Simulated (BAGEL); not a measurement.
**AlF2 (SMILES [F][Al][F]): ROHF/def2-TZVPP (density fitting with qzvpp-jkfit)**

What is the vertical doublet–quartet gap of AlF2 at ROHF/def2-TZVPP (density fitting with qzvpp-jkfit)? 

The results are computed with BAGEL 1.2.2.

4 further runs of the same task are left out: 4 set aside as unsound or not needed.

### Step 1. The system as given

The species is AlF2 (3 atoms), meant as a doublet with charge 0. As SMILES, `[F][Al][F]`. The coordinates come from a PBE0-D4/def2-TZVP relaxation.

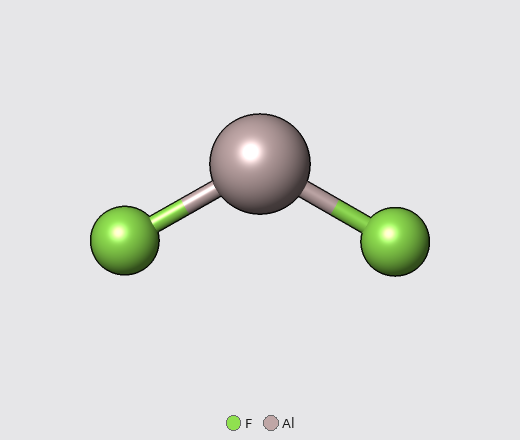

Viewed from a chosen angle; fluorine green, aluminium light grey.

### Step 2. The energy at ROHF/def2-TZVPP (density fitting with qzvpp-jkfit)

Contents of input.json:

```json
{ "bagel" : [

{
  "title" : "molecule",
  "basis" : "tzvpp",
  "df_basis" : "qzvpp-jkfit",
  "angstrom" : true,
  "geometry" : [
    { "atom" : "F", "xyz" : [    0.533000,   -1.361200,    0.136400 ] },
    { "atom" : "Al", "xyz" : [    0.388700,    0.275400,    0.245200 ] },
    { "atom" : "F", "xyz" : [   -0.932500,    1.021000,   -0.394800 ] }
  ]
},
{ "title" : "rohf", "nopen" : 1 },
{ "title" : "print", "file" : "orbitals.molden", "orbitals" : true }

]}
```

Started as:

```
$ BAGEL_NUM_THREADS=1 BAGEL input.json > input.out
```

Output:

```text
* using 1 threads per process

  ===============================================================
  ===============================================================

  *** Geometry ***

  { "atom" : "F", "xyz" : [      1.007224,     -2.572295,      0.257759 ] },
  { "atom" : "Al", "xyz" : [      0.734537,      0.520431,      0.463361 ] },
  { "atom" : "F", "xyz" : [     -1.762170,      1.929410,     -0.746064 ] },

  Number of auxiliary basis functions:      282

  Since a DF basis is specified, we compute 2- and 3-index integrals:
    o Being stored without compression. Storage requirement is 0.024 GB

  Number of basis functions:      104
  Number of electrons      :       31

    * METHOD: MOLECULE                             0.10

  *** Open-shell HF ***

  === Nuclear Repulsion ===
    90.2607529020

      * DIIS with orbital gradients will be used.

  === ROHF iteration (tzvpp) ===
      0       -440.69576204          0.05579279           0.06
      1       -440.85468065          0.04308009           0.06
      2       -440.94440984          0.02930130           0.06
      3       -441.01930840          0.00105722           0.07
      4       -441.02022251          0.00037411           0.07
      5       -441.02040309          0.00009043           0.07
      6       -441.02042497          0.00002065           0.07
      7       -441.02042787          0.00000366           0.07
      8       -441.02042790          0.00000112           0.07
      9       -441.02042791          0.00000042           0.07
     10       -441.02042790          0.00000012           0.07
     11       -441.02042790          0.00000003           0.07
     12       -441.02042789          0.00000001           0.06
    * SCF iteration converged.

    * S^2 (ROHF) is 0.7500

    * Permanent dipole moment:
           (   -0.533442,    -0.403870,    -0.339403) a.u.

    * METHOD: ROHF                                 0.95

    * METHOD: PRINT                                0.03

  ===============================================================
```

Wall time 1.2 s (1 thread of Arm Neoverse V1, shared host).

### Step 3. The quartet

Contents of calc.json:

```json
{ "bagel": [

{
  "title": "molecule",
  "basis": "tzvpp",
  "df_basis": "qzvpp-jkfit",
  "angstrom": true,
  "geometry": [
    { "atom": "F", "xyz": [       0.533000,      -1.361200,       0.136400 ] },
    { "atom": "Al", "xyz": [       0.388700,       0.275400,       0.245200 ] },
    { "atom": "F", "xyz": [      -0.932500,       1.021000,      -0.394800 ] }
  ]
},

{
  "title": "rohf",
  "nopen": 3
},

{
  "title": "print",
  "file": "orbitals.molden",
  "orbitals": true
}

]}
```

Started as:

```
$ BAGEL_NUM_THREADS=1 BAGEL calc.json > calc.out
```

Output:

```text
* using 1 threads per process

  ===============================================================
  ===============================================================

  *** Geometry ***

  { "atom" : "F", "xyz" : [      1.007224,     -2.572295,      0.257759 ] },
  { "atom" : "Al", "xyz" : [      0.734537,      0.520431,      0.463361 ] },
  { "atom" : "F", "xyz" : [     -1.762170,      1.929410,     -0.746064 ] },

  Number of auxiliary basis functions:      282

  Since a DF basis is specified, we compute 2- and 3-index integrals:
    o Being stored without compression. Storage requirement is 0.024 GB

  Number of basis functions:      104
  Number of electrons      :       31

    * METHOD: MOLECULE                             0.10

  *** Open-shell HF ***

  === Nuclear Repulsion ===
    90.2607529020

      * DIIS with orbital gradients will be used.

  === ROHF iteration (tzvpp) ===
      0       -440.53269035          0.03179644           0.06
      1       -440.63227787          0.01820061           0.06
      2       -440.65257386          0.01003035           0.06
      3       -440.66506164          0.00077233           0.06
      4       -440.66497070          0.00015668           0.06
      5       -440.66493026          0.00004556           0.06
      6       -440.66492444          0.00003989           0.06
      7       -440.66492527          0.00003859           0.07
      8       -440.66492580          0.00004497           0.07
      9       -440.66492485          0.00001961           0.06
     10       -440.66492475          0.00001194           0.07
     11       -440.66492442          0.00000935           0.07
     12       -440.66492470          0.00000748           0.07
     13       -440.66492481          0.00000591           0.07
     14       -440.66492503          0.00000367           0.07
     15       -440.66492538          0.00000469           0.06
     16       -440.66492561          0.00000083           0.07
     17       -440.66492566          0.00000099           0.07
     18       -440.66492565          0.00000021           0.07
     19       -440.66492566          0.00000009           0.07
     20       -440.66492566          0.00000007           0.06
     21       -440.66492566          0.00000006           0.06
     22       -440.66492566          0.00000005           0.07
     23       -440.66492566          0.00000004           0.07
     24       -440.66492566          0.00000006           0.07
     25       -440.66492566          0.00000002           0.07
     26       -440.66492566          0.00000001           0.07
     27       -440.66492566          0.00000001           0.07
    * SCF iteration converged.

    * S^2 (ROHF) is 3.7500

    * Permanent dipole moment:
           (    0.336574,     0.254779,     0.214141) a.u.

    * METHOD: ROHF                                 1.93

    * METHOD: PRINT                                0.03

  ===============================================================
```

Wall time 2.2 s (1 thread of Arm Neoverse V1, shared host).

### Step 4. Summary of results

At ROHF/def2-TZVPP (density fitting with qzvpp-jkfit):

| quantity | value |
| --- | --- |
| doublet: total energy | -441.02043 Eh |
| doublet: dipole moment | 1.91 D |
| doublet: ⟨S²⟩ | 0.750 |
| quartet: total energy | -440.66493 Eh |
| quartet: dipole moment | 1.20 D |
| quartet: ⟨S²⟩ | 3.750 |
| vertical energy of the quartet above the doublet | 9.674 eV |

What this shows: At this shape the quartet lies 9.67 eV (933 kJ/mol) above the doublet.
